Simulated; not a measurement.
```xyz
8

C    -1.2562   -1.3025    0.3607
C    -0.0925    0.8123   -0.0739
C    -1.1690    0.0353    0.4474
C     0.8112    1.4978   -0.5082
H    -2.1113   -1.8352    0.7834
H     1.6134    2.0974   -0.8946
H    -1.9674    0.5959    0.9491
H    -0.4804   -1.8943   -0.1316
```

Geometry: B3LYP-D3(BJ)/def2-SVP.

Level of theory: isolated molecule in a Gaussian basis; Kohn-Sham density functional theory, functional PBE0.

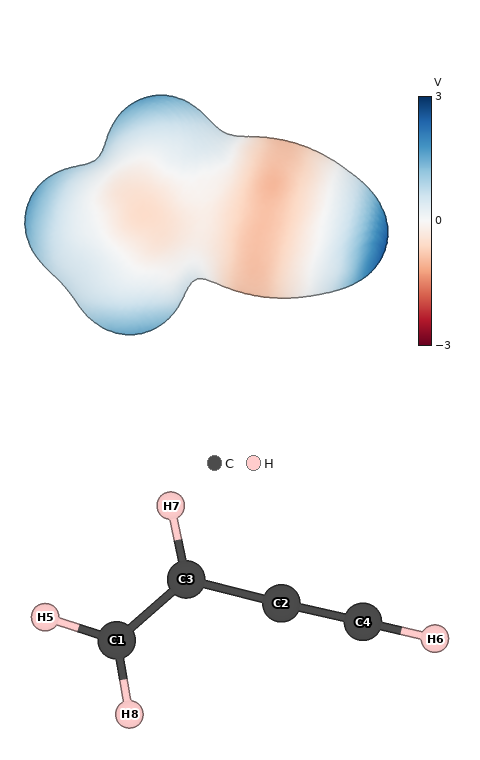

C4H4 (SMILES C#CC=C). The electrostatic potential painted on the density surface at 0.004 e/bohr³, seen across its widest extent; red is negative and blue positive. The bare structure is drawn below in the same view.

Q: Where is the surface potential most negative and most positive?

A: The most negative region (about −0.9 V, or −21 kcal/mol for a unit charge) lies over C2 and C4, the most positive (about +2.4 V, or +55 kcal/mol for a unit charge) over H6.

Q: What dipole moment does the calculation give?

A: Its dipole moment is 0.43 D.

The run behind this (8 atoms in its input) took 14 s (wall time) on one thread of AMD EPYC (Zen 3). The command was `dft run input.yaml --threads 1 --pin off --max-ram 2610MiB --events-out events.jsonl --progress --plain --runs-dir runs`. The host was shared, and the program was a development build.
